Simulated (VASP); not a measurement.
# 1T-CdCl₂ monolayer: electron bands

1T-CdCl₂ monolayer, with a = 3.813 Å in the plane. These bands were computed with r²SCAN in VASP (a plane-wave cutoff of 360 eV and 9 × 9 × 1 k-points). Dots are the computed points. Zero is the top of the valence band.

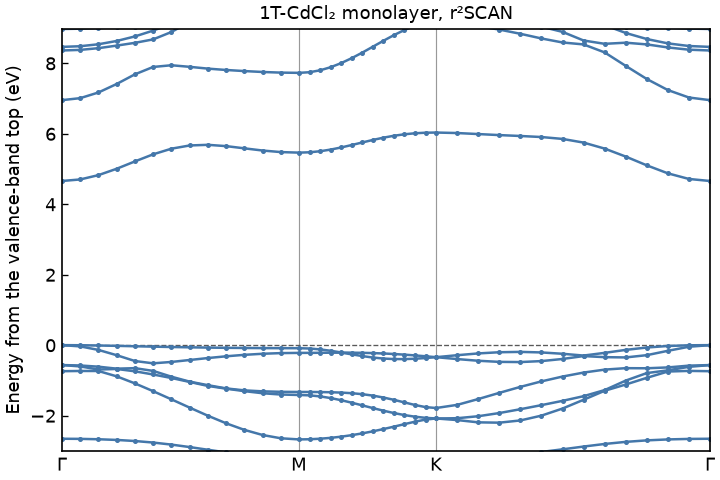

**Where on the path does the valence band peak?** At Γ.

**Where is the bottom of the conduction band?** At Γ.

**Is the gap on this path direct, and how large is it?** Direct, 4.66 eV.

Spin–orbit coupling isn't included.

The run (VASP, SCF and bands, r2SCAN+rVV10, CdCl2, 3 atoms, k-mesh 9×9×1, cutoff 360 eV) took 73 s on 4 MPI ranks of Intel Xeon 6975P-C (Granite Rapids), shared host.
